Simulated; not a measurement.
# Run report: CF2, single-point calculation

- system: CF2
- method: LC-wPBE/6-311+G**, RKS

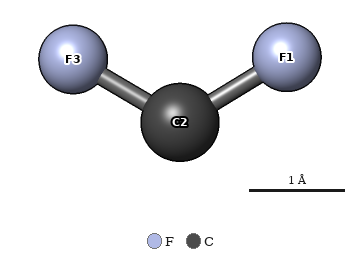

The structure as given in the input (ball-and-stick view, seen at a tilt; atoms are numbered from 1 in the order of the input).

Input file
```yaml
crystal:
  periodic: [false, false, false]
  atoms:
    - {symbol: F, position_ang: [0.396940, 1.032800, 0.332770]}
    - {symbol: C, position_ang: [0.326820, -0.272180, 0.149730]}
    - {symbol: F, position_ang: [-0.723760, -0.760620, -0.482500]}
basis:
  gaussian:
    orbitals: 6-311+G_st__st_.json
    ghost_atoms: [{symbol: O, position_ang: [0.990000, 3.319290, -2.803020]}, {symbol: N, position_ang: [1.991480, 3.120330, -2.209200]}, {symbol: O, position_ang: [1.843070, 2.238790, -1.141530]}, {symbol: H, position_ang: [2.714060, 2.147970, -0.729070]}]
hamiltonian:
  xc: {name: LC-wPBE}
```

Hardware: 1 thread of Intel Xeon @ 2.70GHz, 189 GiB of memory available, shared host.

Run as:
```bash
dft run in.yaml --threads 1 --pin off --max-ram 2610MiB --events-out events.jsonl --progress --plain --runs-dir runs
```

What the program printed
```
Functional definition: LC-wPBE
  name "LC-wPBE"
  parameter omega = 0.4/bohr
  exchange = pbe_x_sr(omega) + exact_x_lr(omega)
  correlation = pbe_c
967 factors; their error is unknown
283 factors; integrals over basis functions are off by at most 4.1e-5 eV
mean field evaluation 1: about -6464.4644 eV, gradient 3.2e1 eV
mean field evaluation 2: about -6464.2333 eV, gradient 3.8e1 eV
mean field evaluation 4: about -6465.9828 eV, gradient 5.5e-1 eV
mean field evaluation 8: about -6465.9719 eV, gradient 8.1e-2 eV
mean field -6465.97186734 eV, -237.6200833316 hartree, gradient 5.7e-5 eV, S^2 0.000000; 0 other end points of the search recorded, 0 dependent functions left out
reference -6465.97186735 eV, -237.6200833319 hartree; 12, 12 occupied and 126, 126 virtual orbitals, 967 factors
Total energy: -6465.97186735 eV, -237.6200833319 hartree
```

Summary

- outcome: converged
- total energy: −237.620083 hartree
- basis functions: 138
- SCF solution under orbital rotations: stable
- wall time: 3.6 s
- peak memory: 0.17 GiB
